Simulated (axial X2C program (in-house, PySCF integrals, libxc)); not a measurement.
# Relativistic diatomic calculation for RbB⁻

RbB⁻, single determinant with Ω = 1/2 (not the lowest found). The distance is the PBE0 minimum at charge −1. Computed at this level: expectation values, HF and Kohn-Sham, two-component X2C with atomic mean-field Coulomb and Gaunt terms, Rb dyall-acv3z, B dyall-av3z (cores contracted) (axial X2C program (in-house, PySCF integrals, libxc)).

### Input file
```
{"zs": [37, 5], "q": -1, "bas": ["dyall-acv3z", "dyall-av3z"], "r0": 2.95, "levels": ["PBE0", "HF", "PBE50", "PBE", "LDA"], "nst": 3}
```

The line is the task of a batch: nuclear charges, charge, bases, the levels to run, a first guess of the distance and further settings. This report covers the levels named above. The log is that of the reference distance, started from orbitals converged before.

Launched within a batch (the task file carries these settings):
```bash
python <driver script> task.json out
```

### The program's output
```
two-component X2C + atomic mean field  PBE0
basis functions 195  fitting functions 1031  grid points 5084
iter        total energy     max residual
   1      -3004.321624369     1.41e-05
   2      -3004.321624373     1.05e-05
   3      -3004.321624377     3.93e-06
converged
one-electron -4236.52877234  Coulomb 1304.24827064  exact exchange -25.89528112  xc functional -79.39308116  nuclear repulsion 34.45891729  atomic mean-field constant -1.21167769
```

### Expectation values by level of theory

```
                                             quantity    PBE0      HF   PBE50     PBE     LDA
effective field for an electron dipole moment (GV/cm)   0.383   0.254   0.391   0.284   0.333
           field gradient at the first nucleus (a.u.)  −0.331  −0.503  −0.381  −0.258  −0.214
          field gradient at the second nucleus (a.u.)   0.417   0.420   0.422   0.381   0.391
                           A∥/gI, first nucleus (MHz)    −770    −459    −660    −925   −1120
                          A∥/gI, second nucleus (MHz)   −85.1   −79.4   −87.6   −82.8   −58.9
```

Each column comes from one determinant with 3 or more unpaired spinors, which can mix states, in a basis with contracted cores. The levels disagree widely: A∥/gI at the first nucleus runs from −1120 to −459 MHz and the field gradient at the first nucleus runs from −0.503 to −0.214 a.u. They may not all have settled in the same state, and these values aren't reliable properties of the molecule.

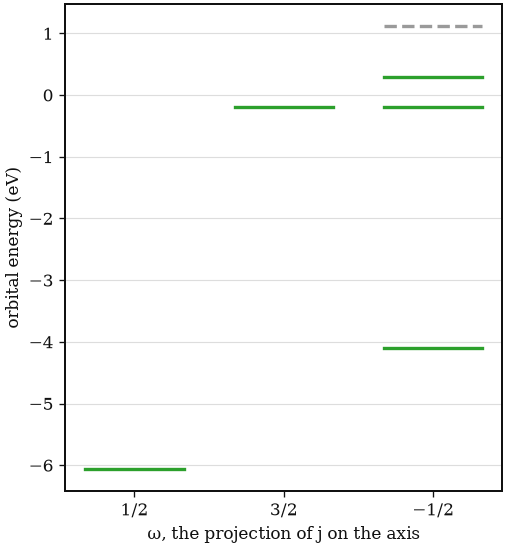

*Orbital energies (PBE0) near the frontier at 2.84 Å, filled (solid) and empty (dashed).*

The highest filled spinor (−1/2; 58 % Rb s, 29 % Rb p) lies at 0.29 eV, the lowest empty one (−1/2; 77 % Rb p, 21 % Rb s) at 1.11 eV. A filled level above zero is held only by the finite basis .

### Results in brief

- outcome: converged; the levels of theory disagree widely; a filled level lies above zero
- hardware: 1 thread of Intel Xeon @ 2.90GHz (Ice Lake), 64 GiB of memory available, shared host
- wall time: 6.3 s
- peak memory: 0.4 GiB

### Remarks

The highest filled level (PBE0, up to 0.29 eV) lies above zero. That is common for anions, where the functional's self-interaction leaves the outer electrons unbound; only the finite basis holds them, so such levels depend on it.
